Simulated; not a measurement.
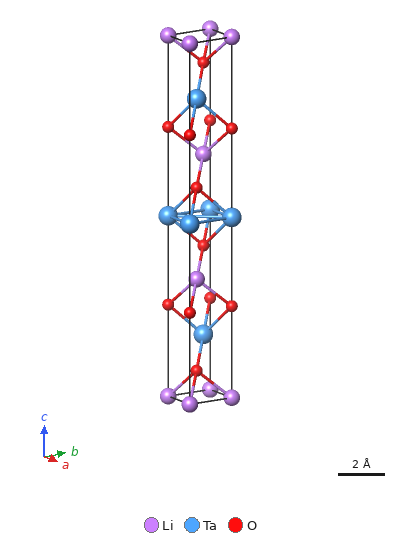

**Figure 1.** The structure as given in the input (ball-and-stick view of the cell 3 times as large as that of the calculation, set on its symmetry axes, seen slightly off an axis). An atom can appear more than once, as a periodic image.

# Geometry relaxation, with input and output: LiTaO₂ (part 1 of 2)

System: LiTaO₂ (R-3m, 4 atoms in the cell).
Method: DFT r2SCAN, scalar-relativistic, plane waves, PAW, no spin polarisation.

The structure was built on a prototype by a generator; it need not be a known phase.

## Input file
```yaml
crystal:
  lattice:
    - [1.4256571554, 0.8231035425, 5.3532128132]
    - [-1.4256571554, 0.8231035425, 5.3532128132]
    - [0.0, -1.646207085, 5.3532128132]
  atoms:
    - { symbol: Li, position: [0.0, 0.0, 0.0] }
    - { symbol: Ta, position: [0.5, 0.5, 0.5] }
    - { symbol: O, position: [0.2537065116, 0.2537065116, 0.2537065116] }
    - { symbol: O, position: [0.7462934884, 0.7462934884, 0.7462934884] }
basis:
  ecutwfc: 500
kpoints:
  mp_grid: { grid: [18, 18, 18] }
hamiltonian:
  xc: r2scan
scf:
  occupations: { method: gaussian, width: 0.1 }
output:
  forces: true
  stress: true
  eigenvalues: true
relax:
  adjacent_minimum: "off"
  f_tol: 0.01
  max_steps: 80
  cell: { stress_tol: 0.05 }
```

Hardware: 1 thread of Intel Xeon @ 2.50GHz (Skylake/Cascade Lake), 189 GiB of memory available, shared host.

Command:
```bash
dft run input.yaml --threads 1 --pin off --max-ram 2560MiB --backend cpu --events-out ev --progress --plain --runs-dir out
```

## The program's output
```
basis.fft_grid_basis auto: the FFT boxes are laid along the combinations [[1, 0, -1], [0, 1, -1], [0, 0, 1]] of the cell's own vectors, 2.851, 2.851 and 5.601 Å long. The dense box has 24×24×45 points. Along the cell's own vectors, as sized, it would have 45×45×45, 3.52 times as many. Of the 12 symmetry operations that the crystal satisfies within crystal.symmetry.tolerance (time reversal apart; of a slab, those that keep its plane) the dense box along the cell's own vectors carries 12, and the one as laid loses 8 of those. basis.fft_grid_basis: typed keeps the cell's own vectors: state it where this run's energies or levels are differenced outside the engine with another run's, or held beside a run that keeps those vectors.
Engine: dft, x86_64-unknown-linux-gnu
Pseudopotentials: kind: paw
Pseudopotential: Li, paw, valence charge 3, recommended cutoff 500 eV (meta_gga), Li.paw
Pseudopotential: Ta, paw, valence charge 13, recommended cutoff 500 eV (meta_gga), Ta.paw
Pseudopotential: O, paw, valence charge 6, recommended cutoff 500 eV (meta_gga), O.paw
Functional definition: r2SCAN
  parameter k0 = 0.174
  parameter k1 = 0.065
  parameter a1 = 4.9479
  exchange = r2scan_x(k0 = k0, k1 = k1, a1 = a1)
  correlation = r2scan_c
Crystal: 4 atoms, lattice volume = 37.691 Å³
Basis set: ecut = 500 eV, 973 PW (Γ), FFT grids on a1−a3, a2−a3, a3, exchange–correlation on 96×96×180 points (64 copies of the dense FFT grid, shifted against one another)
Bands: 18, of which v1, the nominal top of the filled ones, is band 14 counted from 1 (13 counted from 0)
Symmetry: 12 space group operations
Space group: R-3m (ITA 166), of the structure as read, at distance tolerance 3.4e-5 Å
k-points: 580 of 5832
Non-local potential: Li, projectors of the file, l = 0: 3, l = 1: 2, l = 2: 1
Non-local potential: Ta, projectors of the file, l = 0: 3, l = 1: 2, l = 2: 2, l = 3: 1
Non-local potential: O, projectors of the file, l = 0: 2, l = 1: 2, l = 2: 1
PAW form: soft (Blöchl's): semilocal exchange-correlation on the pseudo side does not see the compensation charge
PAW frozen core: Ta, regenerated for the run's functional (the file was generated under x = pbe(κ = 0.804, μ = 0.2195149727645171), c = pbe(β = 0.06672455060314922))
PAW frozen core: O, regenerated for the run's functional (the file was generated under x = pbe(κ = 0.804, μ = 0.2195149727645171), c = pbe(β = 0.06672455060314922))
PAW one-centre angular grid: Li, 302 points (default); XC on 327 of its mesh's 2665 points in the sphere
PAW one-centre angular grid: Ta, 590 points (default); XC on 160 Gauss nodes
PAW one-centre angular grid: O, 302 points (default); XC on 160 Gauss nodes
Initial density: superposition of atomic densities (neutral atoms: chi_scale 0, normalization atom), corrected by the library's trained network
Initial wavefunctions: pseudopotential atomic-orbital guess
Functional: x = r2scan, c = r2scan; τ floored in thin density (d = 2e-4 eV/Å³)
SCF iter   1: F=—  HF=-11290.627925 eV  |F-HF|=—  |Δ(HF+E_count)|=         —  Δρ=1.49e-2  dr2=1.38e-1  dr2_τ=1.79e-1  ethr=1.77e-3  ⟨swp⟩=5.6  Hψ=52719  notcnv=0
preconditioner: auto → Kerker (q_TF=auto, 2.596 Å⁻¹)  [metal: Δε(μ)=0.014 eV  Ē_g=12.987 eV  σ=0.100 eV  W_gap=0.08  n_scr=10 (ndim 8)  ℏωp=25.7 eV  f_vac=0.000  D(μ)=0.52/eV (n_scr^D=2)]
SCF iter   2: F=—  HF=-11290.730181 eV  |F-HF|=—  |Δ(HF+E_count)|=   1.02e-1  Δρ=7.96e-3  dr2=3.97e-2  dr2_τ=2.35e-3  ethr=4.91e-4  ⟨swp⟩=3.0  Hψ=22586  notcnv=0  defer=4
SCF iter   3: F=—  HF=-11290.725089 eV  |F-HF|=—  |Δ(HF+E_count)|=   5.09e-3  Δρ=2.48e-3  dr2=5.19e-3  dr2_τ=1.84e-4  ethr=1.42e-4  ⟨swp⟩=1.2  Hψ=10744  notcnv=0  defer=4
SCF iter   4: F=—  HF=-11290.724475 eV  |F-HF|=—  |Δ(HF+E_count)|=   6.14e-4  Δρ=7.27e-4  dr2=7.05e-4  dr2_τ=1.07e-5  ethr=1.85e-5  ⟨swp⟩=2.7  Hψ=14368  notcnv=0  defer=4
SCF iter   5: F=—  HF=-11290.724356 eV  |F-HF|=—  |Δ(HF+E_count)|=   1.19e-4  Δρ=3.97e-4  dr2=7.59e-5  dr2_τ=4.35e-6  ethr=2.52e-6  ⟨swp⟩=2.0  Hψ=14370  notcnv=0  defer=4
SCF iter   6: F=—  HF=-11290.724350 eV  |F-HF|=—  |Δ(HF+E_count)|=   6.52e-6  Δρ=1.57e-4  dr2=1.25e-5  dr2_τ=6.88e-7  ethr=2.71e-7  ⟨swp⟩=2.0  Hψ=15188  notcnv=0  defer=4
SCF iter   7: F=—  HF=-11290.724348 eV  |F-HF|=—  |Δ(HF+E_count)|=   1.62e-6  Δρ=2.69e-5  dr2=4.48e-7  dr2_τ=1.67e-8  ethr=4.48e-8  ⟨swp⟩=2.3  Hψ=14597  notcnv=0  defer=4
SCF iter   8: F=-11290.724348 eV  HF=-11290.724348 eV  |F-HF|=1.18e-8  |Δ(HF+E_count)|=   3.57e-8  Δρ=8.05e-6  dr2=3.60e-8  dr2_τ=8.71e-10  ethr=3.57e-10  ⟨swp⟩=6.1  Hψ=47413  notcnv=0
SCF 1 converged in 8 iterations: F = -11290.724348 eV  dr2 = 3.60e-8
  greatest PAW one-centre occupation: 0.999 electrons in one spin orbital (limit 2), on the Li atom at site 0 (counted from 0), in its partial waves of l = 0
relax step   1: F+E_penalty+E_count = -11290.72434806 eV  Δ(F+E_penalty+E_count) = +0.000e0 eV  max|allowed force component| = 6.615e-2 eV/Å  Δτ_max = 0.0000 Å  P = +0.202 GPa  Ω = 37.691 Å³  (8 SCF iters, dr2 threshold 1.00e-7 eV, accepted)
Crystal: 4 atoms, lattice volume = 37.659 Å³
Basis set: ecut = 500 eV, 961 PW (Γ), FFT grids on a1−a3, a2−a3, a3, exchange–correlation on 96×96×180 points (64 copies of the dense FFT grid, shifted against one another)
Initial density: handed on by an earlier stage of this run
Initial wavefunctions: those handed on with the density
iter 1 solved again at ethr=2.27e-6 eV; its pass at ethr=3.10e-3 eV (dr2=6.37e-4 eV) is discarded
SCF iter   1: F=—  HF=-11290.723823 eV  |F-HF|=—  |Δ(HF+E_count)|=         —  Δρ=1.23e-3  dr2=6.35e-4  dr2_τ=1.41e-3  ethr=2.27e-6  ⟨swp⟩=1.9  Hψ=58867  notcnv=0
preconditioner: auto → Kerker (q_TF=auto, 2.597 Å⁻¹)  [metal: Δε(μ)=0.011 eV  Ē_g=12.709 eV  σ=0.100 eV  W_gap=0.06  n_scr=10 (ndim 8)  ℏωp=25.7 eV  f_vac=0.000  D(μ)=0.53/eV (n_scr^D=2)]
SCF iter   2: F=—  HF=-11290.724294 eV  |F-HF|=—  |Δ(HF+E_count)|=   4.72e-4  Δρ=5.80e-4  dr2=1.58e-4  dr2_τ=8.84e-6  ethr=2.27e-6  ⟨swp⟩=2.1  Hψ=17258  notcnv=0
SCF iter   3: F=—  HF=-11290.724300 eV  |F-HF|=—  |Δ(HF+E_count)|=   5.55e-6  Δρ=2.02e-4  dr2=3.51e-5  dr2_τ=1.01e-6  ethr=5.66e-7  ⟨swp⟩=1.8  Hψ=13657  notcnv=0
SCF iter   4: F=—  HF=-11290.724296 eV  |F-HF|=—  |Δ(HF+E_count)|=   4.35e-6  Δρ=6.42e-5  dr2=2.57e-6  dr2_τ=1.16e-7  ethr=1.25e-7  ⟨swp⟩=2.8  Hψ=17354  notcnv=0
SCF iter   5: F=—  HF=-11290.724295 eV  |F-HF|=—  |Δ(HF+E_count)|=   2.14e-7  Δρ=3.69e-5  dr2=4.43e-7  dr2_τ=5.49e-8  ethr=9.17e-9  ⟨swp⟩=2.1  Hψ=14856  notcnv=0
SCF iter   6: F=-11290.724295 eV  HF=-11290.724295 eV  |F-HF|=1.82e-8  |Δ(HF+E_count)|=   9.81e-9  Δρ=9.62e-6  dr2=5.18e-8  dr2_τ=1.84e-9  ethr=1.43e-9  ⟨swp⟩=4.3  Hψ=35113  notcnv=0
SCF 2 converged in 6 iterations: F = -11290.724295 eV  dr2 = 5.18e-8
relax step   2: F+E_penalty+E_count = -11290.72429537 eV  Δ(F+E_penalty+E_count) = +5.268e-5 eV  max|allowed force component| = 5.078e-2 eV/Å  Δτ_max = 0.0014 Å  P = +0.262 GPa  Ω = 37.659 Å³  energy of the carried Pulay correction = +1.763e-5 eV  (6 SCF iters, dr2 threshold 4.00e-7 eV, rejected (line search))
Crystal: 4 atoms, lattice volume = 37.701 Å³
iter 1 solved again at ethr=6.56e-7 eV; its pass at ethr=3.10e-3 eV (dr2=1.84e-4 eV) is discarded
SCF iter   1: F=—  HF=-11290.724856 eV  |F-HF|=—  |Δ(HF+E_count)|=         —  Δρ=6.68e-4  dr2=2.14e-4  dr2_τ=4.27e-4  ethr=6.56e-7  ⟨swp⟩=2.8  Hψ=57419  notcnv=0
preconditioner: auto → Kerker (q_TF=auto, 2.596 Å⁻¹)  [metal: Δε(μ)=0.009 eV  Ē_g=12.725 eV  σ=0.100 eV  W_gap=0.05  n_scr=10 (ndim 8)  ℏωp=25.7 eV  f_vac=0.000  D(μ)=0.53/eV (n_scr^D=2)]
SCF iter   2: F=—  HF=-11290.725033 eV  |F-HF|=—  |Δ(HF+E_count)|=   1.77e-4  Δρ=3.17e-4  dr2=5.31e-5  dr2_τ=2.96e-6  ethr=6.56e-7  ⟨swp⟩=2.0  Hψ=17399  notcnv=0
SCF iter   3: F=—  HF=-11290.725034 eV  |F-HF|=—  |Δ(HF+E_count)|=   1.15e-6  Δρ=1.28e-4  dr2=1.53e-5  dr2_τ=6.11e-7  ethr=1.90e-7  ⟨swp⟩=2.0  Hψ=14452  notcnv=0
SCF iter   4: F=—  HF=-11290.725030 eV  |F-HF|=—  |Δ(HF+E_count)|=   3.35e-6  Δρ=4.21e-5  dr2=1.81e-6  dr2_τ=6.80e-8  ethr=5.45e-8  ⟨swp⟩=2.4  Hψ=14531  notcnv=0
SCF iter   5: F=—  HF=-11290.725031 eV  |F-HF|=—  |Δ(HF+E_count)|=   5.33e-7  Δρ=2.55e-5  dr2=1.88e-7  dr2_τ=1.86e-8  ethr=6.46e-9  ⟨swp⟩=2.0  Hψ=14653  notcnv=0
SCF iter   6: F=—  HF=-11290.725031 eV  |F-HF|=—  |Δ(HF+E_count)|=   2.56e-8  Δρ=6.55e-6  dr2=2.02e-8  dr2_τ=5.36e-10  ethr=6.71e-10  ⟨swp⟩=2.8  Hψ=17715  notcnv=0
SCF iter   7: F=—  HF=-11290.725031 eV  |F-HF|=—  |Δ(HF+E_count)|=  1.76e-10  Δρ=1.31e-6  dr2=4.97e-10  dr2_τ=4.46e-11  ethr=7.20e-11  ⟨swp⟩=2.1  Hψ=14916  notcnv=0
SCF iter   8: F=-11290.725031 eV  HF=-11290.725031 eV  |F-HF|=1.09e-11  |Δ(HF+E_count)|=  2.66e-10  Δρ=3.32e-7  dr2=3.32e-11  dr2_τ=1.40e-12  ethr=1.00e-12  ⟨swp⟩=3.3  Hψ=46601  notcnv=0
SCF 3 converged in 8 iterations: F = -11290.725031 eV  dr2 = 3.32e-11
relax step   3: F+E_penalty+E_count = -11290.72503094 eV  Δ(F+E_penalty+E_count) = -6.829e-4 eV  max|allowed force component| = 8.417e-4 eV/Å  Δτ_max = 0.0008 Å  P = +0.053 GPa  Ω = 37.701 Å³  energy of the carried Pulay correction = -5.448e-6 eV  (8 SCF iters, accepted)
Crystal: 4 atoms, lattice volume = 37.708 Å³
iter 1 solved again at ethr=1.50e-9 eV; its pass at ethr=3.10e-3 eV (dr2=4.19e-7 eV) is discarded
SCF iter   1: F=—  HF=-11290.725032 eV  |F-HF|=—  |Δ(HF+E_count)|=         —  Δρ=4.73e-5  dr2=5.62e-7  dr2_τ=4.91e-6  ethr=1.50e-9  ⟨swp⟩=3.4  Hψ=62500  notcnv=0
preconditioner: auto → Kerker (q_TF=auto, 2.596 Å⁻¹)  [metal: Δε(μ)=0.010 eV  Ē_g=12.719 eV  σ=0.100 eV  W_gap=0.06  n_scr=10 (ndim 8)  ℏωp=25.7 eV  f_vac=0.000  D(μ)=0.53/eV (n_scr^D=2)]
SCF iter   2: F=—  HF=-11290.725033 eV  |F-HF|=—  |Δ(HF+E_count)|=   1.81e-6  Δρ=2.54e-5  dr2=2.00e-7  dr2_τ=1.64e-8  ethr=1.50e-9  ⟨swp⟩=2.0  Hψ=18017  notcnv=0
SCF iter   3: F=—  HF=-11290.725033 eV  |F-HF|=—  |Δ(HF+E_count)|=   2.51e-8  Δρ=1.41e-5  dr2=5.29e-8  dr2_τ=1.19e-8  ethr=7.14e-10  ⟨swp⟩=2.0  Hψ=14903  notcnv=0
SCF iter   4: F=-11290.725033 eV  HF=-11290.725033 eV  |F-HF|=2.95e-9  |Δ(HF+E_count)|=   6.26e-9  Δρ=4.26e-6  dr2=9.04e-9  dr2_τ=4.27e-10  ethr=1.78e-10  ⟨swp⟩=4.1  Hψ=33724  notcnv=0
SCF 4 converged in 4 iterations: F = -11290.725033 eV  dr2 = 9.04e-9
relax step   4: F+E_penalty+E_count = -11290.72503341 eV  Δ(F+E_penalty+E_count) = -2.473e-6 eV  max|allowed force component| = 2.735e-3 eV/Å  Δτ_max = 0.0001 Å  P = +0.022 GPa  Ω = 37.708 Å³  energy of the carried Pulay correction = -9.643e-6 eV  (4 SCF iters, dr2 threshold 4.98e-8 eV, accepted)
Initial wavefunctions: pseudopotential atomic-orbital guess (no wavefunctions were taken with the density)
iter 1 solved again at ethr=3.35e-8 eV; its pass at ethr=3.10e-3 eV (dr2=9.38e-6 eV) is discarded
SCF iter   1: F=—  HF=-11290.725046 eV  |F-HF|=—  |Δ(HF+E_count)|=         —  Δρ=2.30e-5  dr2=1.56e-8  dr2_τ=2.84e-8  ethr=3.35e-8  ⟨swp⟩=3.5  Hψ=79936  notcnv=0
SCF iter   2: F=—  HF=-11290.725047 eV  |F-HF|=—  |Δ(HF+E_count)|=   6.43e-7  Δρ=1.19e-5  dr2=7.37e-9  dr2_τ=2.05e-8  ethr=5.55e-11  ⟨swp⟩=2.2  Hψ=18627  notcnv=0
SCF iter   3: F=—  HF=-11290.725047 eV  |F-HF|=—  |Δ(HF+E_count)|=   1.46e-7  Δρ=9.69e-7  dr2=8.16e-10  dr2_τ=1.19e-10  ethr=2.63e-11  ⟨swp⟩=2.0  Hψ=15606  notcnv=0
SCF iter   4: F=—  HF=-11290.725047 eV  |F-HF|=—  |Δ(HF+E_count)|=  4.53e-10  Δρ=3.02e-7  dr2=1.53e-10  dr2_τ=8.21e-12  ethr=2.91e-12  ⟨swp⟩=2.3  Hψ=14237  notcnv=0
SCF iter   5: F=-11290.725047 eV  HF=-11290.725047 eV  |F-HF|=3.64e-12  |Δ(HF+E_count)|=  2.18e-11  Δρ=1.32e-7  dr2=1.15e-11  dr2_τ=9.78e-13  ethr=1.00e-12  ⟨swp⟩=5.3  Hψ=37987  notcnv=0
SCF 5 converged in 5 iterations: F = -11290.725047 eV  dr2 = 1.15e-11
relax step   5: F+E_penalty+E_count = -11290.72504670 eV  Δ(F+E_penalty+E_count) = -1.329e-5 eV  max|allowed force component| = 2.699e-3 eV/Å  Δτ_max = 0.0000 Å  P = +0.022 GPa  Ω = 37.708 Å³  stress off target by 2.66e-2 GPa  SCF on the basis re-selected at this cell (its energy is not comparable with the rows above)  (5 SCF iters)
```

The r2SCAN cell relaxation behind this (4 atoms in its input) took 8.6 min of wall time on one thread of Intel Xeon at 2.5 GHz (Skylake/Cascade Lake). The machine was shared, and the program was a development build.
